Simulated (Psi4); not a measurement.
**C2H2S (SMILES C#CS) at DSD-PBEP86/def2-SVPD (density fitting for correlation)**

What is the vertical electron affinity of C2H2S at DSD-PBEP86/def2-SVPD (density fitting for correlation)? 

Program for the calculation: Psi4 1.11.

7 further runs of the same task are left out: 5 that didn't finish, 2 set aside as unsound or not needed.

### 1 The structure to begin with

C2H2S has 5 atoms, charge 0, and is taken as a singlet. As SMILES, `C#CS`. Geometry: relaxed at PBE0-D4/def2-TZVP.

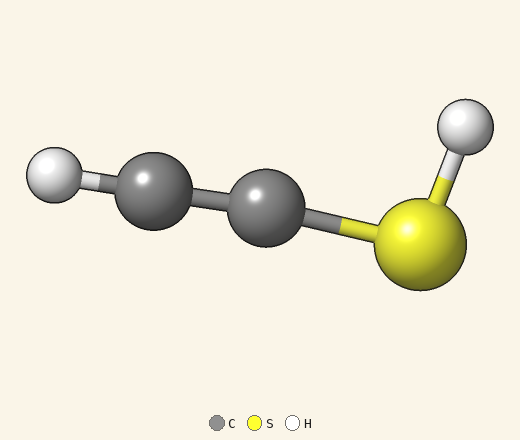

Viewed from a chosen angle; carbon grey, sulfur yellow, hydrogen white.

### 2 The energy at DSD-PBEP86/def2-SVPD (density fitting for correlation)

Input file input.inp:

```
memory 1600 MB

molecule molecule1 {
  0 1
  C     -1.196800    -0.342000     0.001900
  C      0.000700    -0.223700     0.026100
  S      1.678900    -0.197600     0.083400
  H     -2.256800    -0.433400    -0.021800
  H      1.823900     1.123100    -0.131000
  symmetry c1
  no_reorient
  no_com
}

set basis def2-SVPD
set reference rks
set puream true
set e_convergence 1e-09
set d_convergence 1e-08
set scf_type pk
set dft_radial_points 99
set dft_spherical_points 590
set num_frozen_docc 7

e_tot, wfn = energy("dsd-pbep86", return_wfn=True)
```

Command:

```bash
$ psi4 -n 1 input.inp input.out
```

input.out:

```text
[...]
  Running in c1 symmetry.
[...]
  Nuclear repulsion =   78.999381575899974
[...]
  Multiplicity = 1
[...]
  Nalpha       = 15
  Nbeta        = 15
[...]
    Number of basis functions: 83
[...]
   @RKS iter   1:  -474.55920128357855   -4.29636e-01   4.34884e-03 DIIS/ADIIS
[...]
   @RKS iter  12:  -474.64408385020727   -7.16227e-12   3.73974e-09 DIIS
[...]
    Orbital Energies [Eh]
    ---------------------
    Doubly Occupied:
       1A    -90.894028     2A    -10.900667     3A    -10.880489
       4A     -8.652819     5A     -6.434777     6A     -6.432255
       7A     -6.428595     8A     -0.995917     9A     -0.895605
      10A     -0.671001    11A     -0.600605    12A     -0.502365
      13A     -0.444862    14A     -0.373819    15A     -0.320437
[...]
  @RKS Final Energy:  -474.64408385020727
   => Energetics <=
    Nuclear Repulsion Energy =             78.9993815758999745
    One-Electron Energy =                -808.9242396747424664
    Two-Electron Energy =                 265.8337775223901644
    DFT Exchange-Correlation Energy =     -10.5530032737549639
    Empirical Dispersion Energy =           0.0000000000000000
    VV10 Nonlocal Energy =                  0.0000000000000000
    Total Energy =                       -474.6440838502072666
[...]
 Multipole Moments:
 ------------------------------------------------------------------------------------
     Multipole            Electronic (a.u.)      Nuclear  (a.u.)        Total (a.u.)
 ------------------------------------------------------------------------------------
 L = 1.  Multiply by 2.5417464519 to convert [e a0] to [Debye]
 Dipole X            :        -36.4911873           36.3827081           -0.1084792
 Dipole Y            :         11.4171278          -11.0853224            0.3318054
 Dipole Z            :         -2.6095450            2.5503744           -0.0591706
 Magnitude           :                                                    0.3540673
[...]
```

Run time: 20 s. Hardware: 1 thread of AMD EPYC 7R43 (Zen 3), shared host; peak memory 0.9 GiB.

### 3 The doublet anion at the same level

Input file job.inp:

```
memory 1600 mb

molecule {
  -1 2
  C     -1.196800    -0.342000     0.001900
  C      0.000700    -0.223700     0.026100
  S      1.678900    -0.197600     0.083400
  H     -2.256800    -0.433400    -0.021800
  H      1.823900     1.123100    -0.131000
  units angstrom
  symmetry c1
}

set globals {
  basis def2-SVPD
  reference uks
  puream true
  e_convergence 1e-09
  d_convergence 1e-08
  scf_type pk
  dft_radial_points 99
  dft_spherical_points 590
  num_frozen_docc 7
  maxiter 100
}

energy('dsd-pbep86')
print_variables()
```

Command:

```bash
$ psi4 -i job.inp -o job.out -n 1
```

job.out:

```text
[...]
  Running in c1 symmetry.
[...]
  Nuclear repulsion =   78.999381575899974
[...]
  Multiplicity = 2
[...]
  Nalpha       = 16
  Nbeta        = 15
[...]
    Number of basis functions: 83
[...]
   @UKS iter   1:  -474.32650247341076   -1.96938e-01   6.97138e-03 ADIIS/DIIS
[...]
   @UKS iter  23:  -474.58412120092515   -1.92131e-11   8.63117e-09 DIIS
[...]
   @S^2 Observed:                7.513768998E-01
[...]
    Orbital Energies [Eh]
    ---------------------
    Alpha Occupied:
       1A    -90.698479     2A    -10.742564     3A    -10.713294
       4A     -8.460616     5A     -6.241664     6A     -6.238873
       7A     -6.235425     8A     -0.823280     9A     -0.728039
      10A     -0.513720    11A     -0.421708    12A     -0.324136
      13A     -0.275268    14A     -0.208674    15A     -0.148195
      16A      0.073705
    Alpha Virtual:
      17A      0.184098    18A      0.203903    19A      0.217744
      20A      0.219427    21A      0.245561    22A      0.276347
      23A      0.297416    24A      0.317531    25A      0.350139
[...]
  @UKS Final Energy:  -474.58412120092515
   => Energetics <=
    Nuclear Repulsion Energy =             78.9993815758999745
    One-Electron Energy =                -814.1970416716790169
    Two-Electron Energy =                 271.2104158995741727
    DFT Exchange-Correlation Energy =     -10.5968770047203069
    Empirical Dispersion Energy =           0.0000000000000000
    VV10 Nonlocal Energy =                  0.0000000000000000
    Total Energy =                       -474.5841212009251535
[...]
 Multipole Moments:
 ------------------------------------------------------------------------------------
     Multipole            Electronic (a.u.)      Nuclear  (a.u.)        Total (a.u.)
 ------------------------------------------------------------------------------------
 L = 1.  Multiply by 2.5417464519 to convert [e a0] to [Debye]
 Dipole X            :          0.0960914           -1.6366175           -1.5405262
 Dipole Y            :         -2.8896960            1.0482953           -1.8414007
 Dipole Z            :          0.4842292           -0.2344416            0.2497876
 Magnitude           :                                                    2.4137877
[...]
```

Run time: 48 s. Hardware: 1 thread of AMD EPYC 7R43 (Zen 3), shared host; peak memory 0.9 GiB.

### 4 Outcome

At DSD-PBEP86/def2-SVPD (density fitting for correlation), 7 core orbitals frozen:

```
                                                               quantity          value
                                            singlet C2H2S: total energy  -474.85991 Eh
                       singlet C2H2S: HOMO energy (SCF part's orbitals)       -8.72 eV
                       singlet C2H2S: LUMO energy (SCF part's orbitals)        1.36 eV
                     singlet C2H2S: HOMO–LUMO gap (SCF part's orbitals)       10.08 eV
                                            doublet anion: total energy  -474.80921 Eh
doublet anion: HOMO energy (SCF part's orbitals) (highest over α and β)        2.01 eV
 doublet anion: LUMO energy (SCF part's orbitals) (lowest over α and β)        5.01 eV
                                                    doublet anion: ⟨S²⟩          0.751
                      vertical electron affinity (to the doublet anion)      -1.380 eV
```

What this shows: The anion lies 1.38 eV (32 kcal/mol) above the neutral: the electron isn't bound at this level, and such a value depends on the basis. The HOMO (doublet anion) lies at positive energy, 2.01 eV; only total energies tell whether the electron is bound.
